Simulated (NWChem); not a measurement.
## Run report: C$_{2}$H$_{7}$NSi, energy and gradient calculation

System: C$_{2}$H$_{7}$NSi, SMILES CC[Si]N.
Method: HF/3-21G, RHF (NWChem 7.3.0).

The geometry comes from this level: PBE0-D4/def2-TZVP.

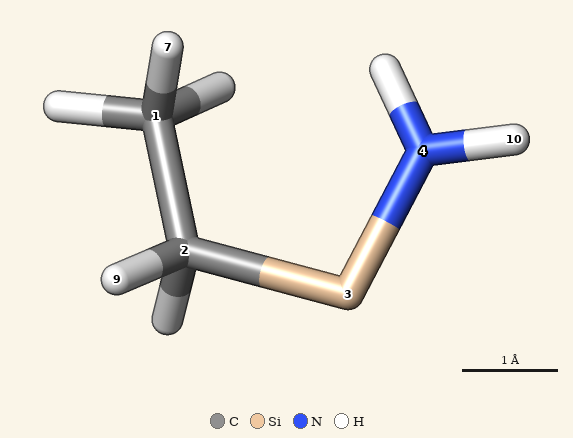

Fig. 1: The input geometry (stick view, seen at a tilt; atoms are numbered from 1 in the order of the input). Bond lengths as drawn: C–C 1.52 Å, C–H 1.09 to 1.10 Å, C–Si 1.91 Å, H–N 1.01 Å and N–Si 1.71 Å.

### Key numbers

| quantity | value |
| --- | --- |
| outcome | converged |
| total energy | −420.935792 hartree |
| basis functions | 54 |
| largest force | 1.184 eV/Å |
| hardware | 1 thread of Intel Xeon @ 2.90GHz (Ice Lake), 16 GiB of memory available, shared host |
| wall time | 3.9 s |
| peak memory | 0.097 GiB |

### The input
```
start sp
memory stack 880 mb heap 220 mb global 1100 mb

geometry units angstroms noautosym nocenter noautoz
  load sp.xyz
end

basis "ao basis" spherical bse
  * library 3-21G
end

scf
  thresh 1e-08
  maxiter 80
  print low
end

task scf gradient
```

### File sp.xyz
```
11

C     -0.445700     1.127200     0.097200
C     -0.365000    -0.072000     1.029000
Si     0.452400    -1.705100     0.459000
N      0.906600    -1.274300    -1.129900
H     -1.010800     0.894000    -0.810300
H     -0.939600     1.981600     0.568100
H      0.548600     1.464800    -0.210600
H     -1.368600    -0.362700     1.372300
H      0.156900     0.196000     1.959300
H      1.378700    -1.925000    -1.737200
H      0.751700    -0.381800    -1.576400
```

Launch command:
```bash
nwchem sp.nw > sp.out
```

### The program's output
```
Northwest Computational Chemistry Package (NWChem) 7.3.0
             --------------------------------------------------------

           Job information
           ---------------

    nwchem branch   = 7.3.0
    use scalapack   = T
    input           = sp.nw
    prefix          = sp.
    data base       = ./sp.db
    status          = startup
    nproc           =        1

           Memory information
           ------------------

    heap     =     28835834 doubles =      220.0 Mbytes
    stack    =    115343359 doubles =      880.0 Mbytes
    global   =    144179200 doubles =     1100.0 Mbytes (distinct from heap & stack)
    total    =    288358393 doubles =     2200.0 Mbytes
    verify   = yes
    hardfail = no

           Directory information
           ---------------------

  0 permanent = .
  0 scratch   = .

                                NWChem Input Module
                                -------------------

 Scaling coordinates for geometry "geometry" by  1.889725989
 (inverse scale =  0.529177249)

                             Geometry "geometry" -> ""
                             -------------------------

 Output coordinates in angstroms (scale by  1.889725989 to convert to a.u.)

  No.       Tag          Charge          X              Y              Z
 ---- ---------------- ---------- -------------- -------------- --------------
    1 C                    6.0000    -0.44570000     1.12720000     0.09720000
    2 C                    6.0000    -0.36500000    -0.07200000     1.02900000
    3 Si                  14.0000     0.45240000    -1.70510000     0.45900000
    4 N                    7.0000     0.90660000    -1.27430000    -1.12990000
    5 H                    1.0000    -1.01080000     0.89400000    -0.81030000
    6 H                    1.0000    -0.93960000     1.98160000     0.56810000
    7 H                    1.0000     0.54860000     1.46480000    -0.21060000
    8 H                    1.0000    -1.36860000    -0.36270000     1.37230000
    9 H                    1.0000     0.15690000     0.19600000     1.95930000
   10 H                    1.0000     1.37870000    -1.92500000    -1.73720000
   11 H                    1.0000     0.75170000    -0.38180000    -1.57640000

      Atomic Mass
      -----------

      C                 12.000000
      Si                27.976930
      N                 14.003070
      H                  1.007825

 Effective nuclear repulsion energy (a.u.)     157.8976585228

            Nuclear Dipole moment (a.u.)
            ----------------------------
        X                 Y               Z
 ---------------- ---------------- ----------------
    13.8564158113   -46.4747871275     9.1445730313

            XYZ format geometry
            -------------------
    11
 geometry
 C                    -0.44570000     1.12720000     0.09720000
 C                    -0.36500000    -0.07200000     1.02900000
 Si                    0.45240000    -1.70510000     0.45900000
 N                     0.90660000    -1.27430000    -1.12990000
 H                    -1.01080000     0.89400000    -0.81030000
 H                    -0.93960000     1.98160000     0.56810000
 H                     0.54860000     1.46480000    -0.21060000
 H                    -1.36860000    -0.36270000     1.37230000
 H                     0.15690000     0.19600000     1.95930000
 H                     1.37870000    -1.92500000    -1.73720000
 H                     0.75170000    -0.38180000    -1.57640000

 ==============================================================================
                                internuclear distances
 ------------------------------------------------------------------------------
       center one      |      center two      | atomic units |  angstroms
 ------------------------------------------------------------------------------
    2 C                |   1 C                |     2.87390  |     1.52080
    3 Si               |   2 C                |     3.61529  |     1.91313
    4 N                |   3 Si               |     3.22722  |     1.70777
    5 H                |   1 C                |     2.06774  |     1.09420
    6 H                |   1 C                |     2.06636  |     1.09347
    7 H                |   1 C                |     2.06780  |     1.09423
    8 H                |   2 C                |     2.07833  |     1.09981
    9 H                |   2 C                |     2.07841  |     1.09985
   10 H                |   4 N                |     1.90394  |     1.00752
   11 H                |   4 N                |     1.90845  |     1.00991
 ------------------------------------------------------------------------------
                         number of included internuclear distances:         10
 ==============================================================================

 ==============================================================================
                                 internuclear angles
 ------------------------------------------------------------------------------
        center 1       |       center 2       |       center 3       |  degrees
 ------------------------------------------------------------------------------
    2 C                |   1 C                |   5 H                |   111.56
    2 C                |   1 C                |   6 H                |   112.10
    2 C                |   1 C                |   7 H                |   111.56
    5 H                |   1 C                |   6 H                |   106.88
    5 H                |   1 C                |   7 H                |   107.56
    6 H                |   1 C                |   7 H                |   106.89
    1 C                |   2 C                |   3 Si               |   120.88
    1 C                |   2 C                |   8 H                |   110.56
    1 C                |   2 C                |   9 H                |   110.57
    3 Si               |   2 C                |   8 H                |   104.91
    3 Si               |   2 C                |   9 H                |   104.91
    8 H                |   2 C                |   9 H                |   103.50
    2 C                |   3 Si               |   4 N                |   100.11
    3 Si               |   4 N                |  10 H                |   121.50
    3 Si               |   4 N                |  11 H                |   126.40
   10 H                |   4 N                |  11 H                |   112.09
 ------------------------------------------------------------------------------
                            number of included internuclear angles:         16
 ==============================================================================

 Summary of "ao basis" -> "" (spherical)
 ------------------------------------------------------------------------------
       Tag                 Description            Shells   Functions and Types
 ---------------- ------------------------------  ------  ---------------------
 *                           3-21G                    on all atoms

                      Basis "ao basis" -> "ao basis" (spherical)
                      -----
  [basis functions not shown]

 Summary of "ao basis" -> "ao basis" (spherical)
 ------------------------------------------------------------------------------
       Tag                 Description            Shells   Functions and Types
 ---------------- ------------------------------  ------  ---------------------
 C                           3-21G                   5        9   3s2p
 Si                          3-21G                   7       13   4s3p
 N                           3-21G                   5        9   3s2p
 H                           3-21G                   2        2   2s

                                 NWChem SCF Module
                                 -----------------

  ao basis        = "ao basis"
  functions       =    54
  atoms           =    11
  closed shells   =    20
  open shells     =     0
  charge          =   0.00
  wavefunction    = RHF
  input vectors   = atomic
  output vectors  = ./sp.movecs
  use symmetry    = F
  symmetry adapt  = F

 Forming initial guess at       0.0s

 Starting SCF solution at       0.1s

       Final RHF  results
       ------------------

         Total SCF energy =   -420.935792178689
      One-electron energy =   -892.987250650417
      Two-electron energy =    314.153799948936
 Nuclear repulsion energy =    157.897658522792

        Time for solution =      2.5s

                              NWChem Gradients Module
                              -----------------------

                         RHF ENERGY GRADIENTS

    atom               coordinates                        gradient
                 x          y          z           x          y          z
   1 C      -0.842251   2.130099   0.183681    0.000877  -0.013888   0.010874
   2 C      -0.689750  -0.136060   1.944528    0.008643  -0.001214  -0.021316
   3 Si      0.854912  -3.222172   0.867384   -0.002607   0.013905  -0.006460
   4 N       1.713226  -2.408078  -2.135201   -0.006392  -0.004363   0.020763
   5 H      -1.910135   1.689415  -1.531245   -0.002856  -0.000573  -0.004883
   6 H      -1.775587   3.744681   1.073553   -0.002346   0.005118   0.001213
   7 H       1.036704   2.768071  -0.397976    0.004882   0.002240  -0.001923
   8 H      -2.586279  -0.685404   2.593271   -0.003619  -0.003493   0.002286
   9 H       0.296498   0.370386   3.702540    0.002657  -0.001194   0.004721
  10 H       2.605365  -3.637723  -3.282832    0.002175  -0.003303  -0.002512
  11 H       1.420507  -0.721497  -2.978964   -0.001414   0.006764  -0.002765

 Task  times  cpu:        3.2s     wall:        3.2s
 Total times  cpu:        3.3s     wall:        3.3s
```
